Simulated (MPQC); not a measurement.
**[NO2]+ (SMILES O=[N+]=O) at 6 levels**

Wanted: a comparison of 6 runs (HF/STO-3G, HF/3-21G, HF/def2-SVP, PBE0/def2-SVP, B3LYP/def2-TZVP, MP2/6-31G**) of [NO2]+. 

The results are computed with MPQC 2.3.1.

1 further run of the same task is left out (it didn't finish).

## 1. The molecule

[NO2]+ has 3 atoms, charge +1, and is taken as a singlet. As SMILES, `O=[N+]=O`. The shape is that of a GFN2-xTB optimisation.

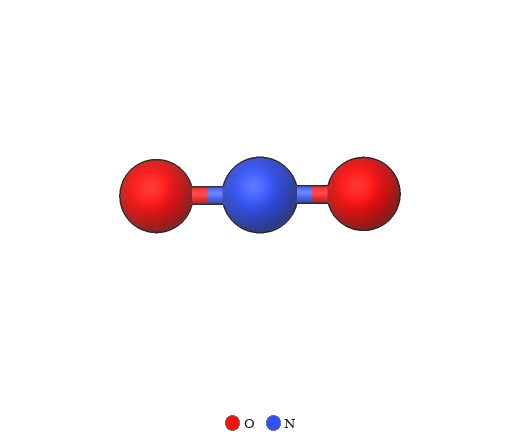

The structure, seen from a chosen angle (oxygen red, nitrogen blue).

## 2. Energy and gradient at HF/STO-3G (run 1)

Contents of input.in:

```
% NO2
molecule<Molecule>: (
   symmetry = c1
   unit = angstrom
   { atoms geometry } = {
      O  [ -0.563200     0.911190    -0.206000 ]
      N  [ -0.000010    -0.000010     0.000000 ]
      O  [ 0.563210    -0.911180     0.206000 ]
   }
)
basis<GaussianBasisSet>: (
   name = "STO-3G"
   molecule = $:molecule
   basisdir = "."
   puream = yes
)
mpqc: (
   checkpoint = no
   savestate = no
   restart = no
   do_energy = yes
   do_gradient = yes
   optimize = no
   mole<CLHF>: (
      molecule = $:molecule
      basis = $:basis
      total_charge = 1
      memory = 1000000000
      print_evals = yes
      print_npa = yes
      maxiter = 120
      value_accuracy = 1e-08
      guess_wavefunction<CLHF>: (
         molecule = $:molecule
         total_charge = 1
         memory = 1000000000
         value_accuracy = 1e-3
         basis<GaussianBasisSet>: (
            name = "STO-2G"
            molecule = $:molecule
         )
      )
   )
)
```

The basis set STO-3G is read from a file made from the Basis Set Exchange's data (not shown).

Run with:

```sh
mpqc input.in > input.out
```

What it wrote:

```text
MPQC: Massively Parallel Quantum Chemistry
[...]
      CLSCF::init: total charge = 1
[...]
      nbasis = 15
[...]
      iter     1 energy = -194.5117969903 delta = 5.27266e-01
[...]
  LUMO is    12   A =  -0.209483
  total scf energy = -200.9031409808
[...]
Value of the MolecularEnergy: -200.9031409808
  Gradient of the MolecularEnergy:
      1    0.1676621136
      2   -0.2712585135
      3    0.0613254629
      4    0.0000248710
      5   -0.0000297671
      6    0.0000076340
      7   -0.1676869846
      8    0.2712882806
      9   -0.0613330968
  Function Parameters:
    value_accuracy    = 9.788548e-10 (1.000000e-08) (computed)
[...]
      symmetry = c1
[...]
```

Wall time 0.13 s (1 thread of Arm Neoverse V2, shared host).

## 3. Energy and forces at HF/3-21G (run 2)

input.in: that of step 2 with these lines changed.

```diff
@@ -1,2 +1,2 @@
-% NO2
+% emacs should use -*- KeyVal -*- mode
 molecule<Molecule>: (
@@ -5,5 +5,5 @@
    { atoms geometry } = {
-      O  [ -0.563200     0.911190    -0.206000 ]
-      N  [ -0.000010    -0.000010     0.000000 ]
-      O  [ 0.563210    -0.911180     0.206000 ]
+      O  [ -0.563200       0.911190      -0.206000 ]
+      N  [ -0.000010      -0.000010       0.000000 ]
+      O  [ 0.563210      -0.911180       0.206000 ]
    }
@@ -11,3 +11,3 @@
 basis<GaussianBasisSet>: (
-   name = "STO-3G"
+   name = "3-21G"
    molecule = $:molecule
@@ -38,3 +38,3 @@
          basis<GaussianBasisSet>: (
-            name = "STO-2G"
+            name = "STO-3G"
             molecule = $:molecule
```

The basis set 3-21G is read from a file made from the Basis Set Exchange's data (not shown).

Run with:

```sh
mpqc -o input.out input.in
```

What it wrote:

```text
MPQC: Massively Parallel Quantum Chemistry
[...]
      CLSCF::init: total charge = 1
[...]
      nbasis = 15
[...]
      iter     1 energy = -200.4535982025 delta = 5.26005e-01
[...]
  LUMO is    12   A =  -0.250485
  total scf energy = -202.4580588588
[...]
Value of the MolecularEnergy: -202.4580588588
  Gradient of the MolecularEnergy:
      1    0.0273782288
      2   -0.0442902057
      3    0.0100134276
      4    0.0000061940
      5   -0.0000177127
      6    0.0000033402
      7   -0.0273844229
      8    0.0443079184
      9   -0.0100167678
  Function Parameters:
    value_accuracy    = 5.310429e-09 (1.000000e-08) (computed)
[...]
      symmetry = c1
[...]
```

It took 0.19 s on 1 thread of Arm Neoverse V2, shared host.

Runs 3 to 5 aren't shown in full; the table further down has their settings and results.

## 4. Energy and gradient at MP2/6-31G(d,p) (spherical functions) (run 6)

Contents of job.in:

```
molecule<Molecule>: (
    symmetry = c1
    unit = angstrom
    { atoms geometry } = {
        O  [ -0.563200     0.911190    -0.206000 ]
        N  [ -0.000010    -0.000010     0.000000 ]
        O  [ 0.563210    -0.911180     0.206000 ]
    }
)
basis<GaussianBasisSet>: (
    name = "6-31G**"
    molecule = $:molecule
    basisdir = "."
    puream = yes
)
mpqc: (
    checkpoint = no
    savestate = no
    restart = no
    do_energy = yes
    do_gradient = yes
    optimize = no
    mole<MBPT2>: (
        molecule = $:molecule
        basis = $:basis
        memory = 1000000000
        method = mp
        nfzc = 3
        reference<CLHF>: (
            molecule = $:molecule
            basis = $:basis
            total_charge = 1
            memory = 1000000000
            print_evals = yes
            maxiter = 120
            value_accuracy = 1e-08
            guess_wavefunction<CLHF>: (
                molecule = $:molecule
                total_charge = 1
                memory = 1000000000
                value_accuracy = 1e-3
                basis<GaussianBasisSet>: (
                    name = "STO-3G"
                    molecule = $:molecule
                )
            )
        )
    )
)
```

The basis set 6-31G** is read from a file made from the Basis Set Exchange's data (not shown).

Run with:

```sh
mpqc job.in > job.out
```

What it wrote:

```text
MPQC: Massively Parallel Quantum Chemistry
[...]
      CLSCF::init: total charge = 1
[...]
      nbasis = 15
[...]
      iter     1 energy = -200.4535982025 delta = 5.26005e-01
[...]
  LUMO is    12   A =  -0.210820
  total scf energy = -203.6771313216
[...]
  MP2 correlation energy [au]:         -0.535198274608
  MP2 energy [au]:                   -204.212329596251
[...]
Value of the MolecularEnergy: -204.2123295963
  Gradient of the MolecularEnergy:
      1    0.0855402671
      2   -0.1383910484
      3    0.0312874145
      4    0.0000157030
      5   -0.0000271010
      6    0.0000059805
      7   -0.0855559701
      8    0.1384181495
      9   -0.0312933950
[...]
        symmetry = c1
[...]
```

Wall time 1.9 s (1 thread of Arm Neoverse V2, shared host).

## 5. Overview of the runs

| run | level | starting guess | integration grid | energy (Eh) | HOMO energy (eV) | LUMO energy (eV) | HOMO–LUMO gap (eV) | wall time |
| --- | --- | --- | --- | --- | --- | --- | --- | --- |
| 1 | HF/STO-3G | STO-2G | – | -200.903141 | -24.00 | -5.70 | 18.30 | 0.13 s |
| 2 | HF/3-21G | STO-3G | – | -202.458059 | -25.25 | -6.82 | 18.43 | 0.19 s |
| 3 | HF/def2-SVP | STO-3G | – | -203.515902 | -25.45 | -5.96 | 19.49 | 0.54 s |
| 4 | PBE0/def2-SVP | huckel STO-3G | xfine | -204.350865 | -21.41 | -10.63 | 10.78 | 5.7 s |
| 5 | B3LYP/def2-TZVP | MINI (Huzinaga) | xfine | -204.805610 | -20.96 | -10.78 | 10.18 | 32 s |
| 6 | MP2/6-31G** (spherical functions) | STO-3G | – | -204.212330 | -25.36 | -5.74 | 19.62 | 1.9 s |

## 6. What came out

```
                                          quantity          value
                               run 6: total energy  -204.21233 Eh
        run 6: HOMO energy (Hartree–Fock orbitals)      -25.36 eV
        run 6: LUMO energy (Hartree–Fock orbitals)       -5.74 eV
      run 6: HOMO–LUMO gap (Hartree–Fock orbitals)       19.62 eV
run 6: correlation energy (3 core orbitals frozen)     -535.2 mEh
                   run 6: largest force on an atom     8.521 eV/Å
```

In words: Over runs 1, 2, 3, 4, 5 the HOMO–LUMO gap runs from 10.18 eV (B3LYP/def2-TZVP) to 19.49 eV (HF/def2-SVP). The two ends differ in method and basis. Totals of different functionals can't be ranked against each other. In run 1 the basis is minimal, so the values are rough. All runs together took 40 s, the longest 32 s.
